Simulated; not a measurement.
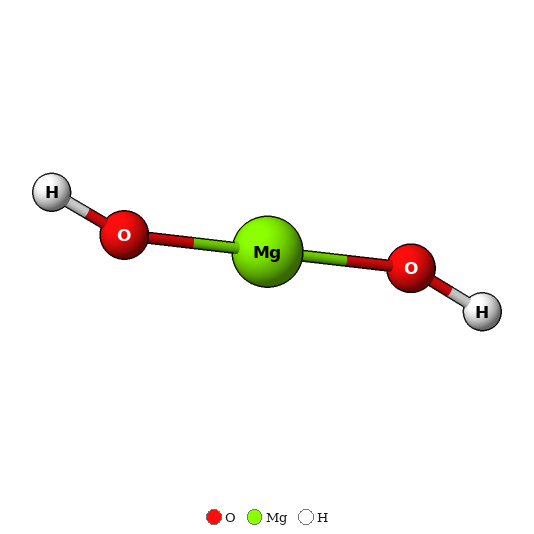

The picture shows the input geometry.

Input:

```yaml
crystal:
  periodic: [false, false, false]
  atoms:
    - {symbol: O, position_ang: [-1.620126, -0.045601, -0.687723]}
    - {symbol: Mg, position_ang: [0.010179, -0.017511, -0.008649]}
    - {symbol: O, position_ang: [1.641143, 0.003188, 0.669112]}
    - {symbol: H, position_ang: [-2.565097, -0.111867, -0.662323]}
    - {symbol: H, position_ang: [2.583802, 0.098091, 0.648183]}
basis:
  gaussian: {orbitals: "6-31G*"}
hamiltonian: {xc: {name: BLYP}, dispersion: d3bjatm}
md: {timestep: 1 fs, n_steps: 50, ensemble: nvt_langevin, temperature: 700, initial_velocities: maxwell_boltzmann, friction: 0.01, seed: 262}
```

It was started with:

```sh
dft run in.yaml --threads 4 --pin off --events-out ev --progress --plain --max-ram 10444MiB
```

Output (its end):

```
mean field -9571.53639856 eV, -351.7474748267 hartree, gradient 5.2e-5 eV, S^2 0.000000; 0 other end points of the search recorded, 0 dependent functions left out
the calculation of the forces begins
reference -9571.53669778 eV, -351.7474858228 hartree; 15, 15 occupied and 38, 38 virtual orbitals, 572 factors
md step    48: t =    48.00 fs  T =   543.1 K  F+E_penalty+E_count = -9571.64581275 eV  E_kin = 0.351012 eV  (24 SCF iters, 3 dispersion substeps)
these checks for a lower state are left out or cut short: starts, cluster_reference, orbital_swaps, neighbouring_geometries, increment
572 factors; their error is unknown
mean field -9571.50434088 eV, -351.7462967288 hartree, gradient 4.2e-5 eV, S^2 0.000000; 0 other end points of the search recorded, 0 dependent functions left out
the calculation of the forces begins
reference -9571.50463935 eV, -351.7463076972 hartree; 15, 15 occupied and 38, 38 virtual orbitals, 572 factors
md step    49: t =    49.00 fs  T =   463.0 K  F+E_penalty+E_count = -9571.61371957 eV  E_kin = 0.299259 eV  (23 SCF iters, 3 dispersion substeps)
these checks for a lower state are left out or cut short: starts, cluster_reference, orbital_swaps, neighbouring_geometries, increment
572 factors; their error is unknown
mean field -9571.55442359 eV, -351.7481372342 hartree, gradient 3.6e-5 eV, S^2 0.000000; 0 other end points of the search recorded, 0 dependent functions left out
the calculation of the forces begins
reference -9571.55472140 eV, -351.7481481787 hartree; 15, 15 occupied and 38, 38 virtual orbitals, 572 factors
572 factors; their error is unknown
mean field -9571.55442359 eV, -351.7481372342 hartree, gradient 3.6e-5 eV, S^2 0.000000; 1 other end points of the search recorded, 0 dependent functions left out
the calculation of the forces begins
reference -9571.55472140 eV, -351.7481481787 hartree; 15, 15 occupied and 38, 38 virtual orbitals, 572 factors
md step    50: t =    50.00 fs  T =   557.3 K  F+E_penalty+E_count = -9571.66390980 eV  E_kin = 0.360198 eV  (25 SCF iters, 3 dispersion substeps)
Total energy: -9571.66420762 eV, -351.7521717229 hartree
Atom 0 at    -1.416622     0.046819    -1.116035 Å, force    -2.203412     0.745034    -0.976938 eV/Å
Atom 1 at    -0.011746    -0.038075    -0.048150 Å, force     0.123172    -0.064803    -0.031976 eV/Å
Atom 2 at     1.546561    -0.251448     0.801487 Å, force     1.460989    -0.791665     0.326792 eV/Å
Atom 3 at    -2.299981     0.447377    -1.415277 Å, force     1.825491    -0.739388     0.727170 eV/Å
Atom 4 at     2.327412    -0.879006     0.769443 Å, force    -1.206240     0.850822    -0.045048 eV/Å
Dipole moment:    -0.122940     0.011416     0.009393 e Å
```

The calculation finished and met its thresholds.

The run behind this (5 atoms in its input) needed 17 s of wall time on 4 threads of Arm Neoverse V1. The host was shared, so the time is rough. The program was a development build.
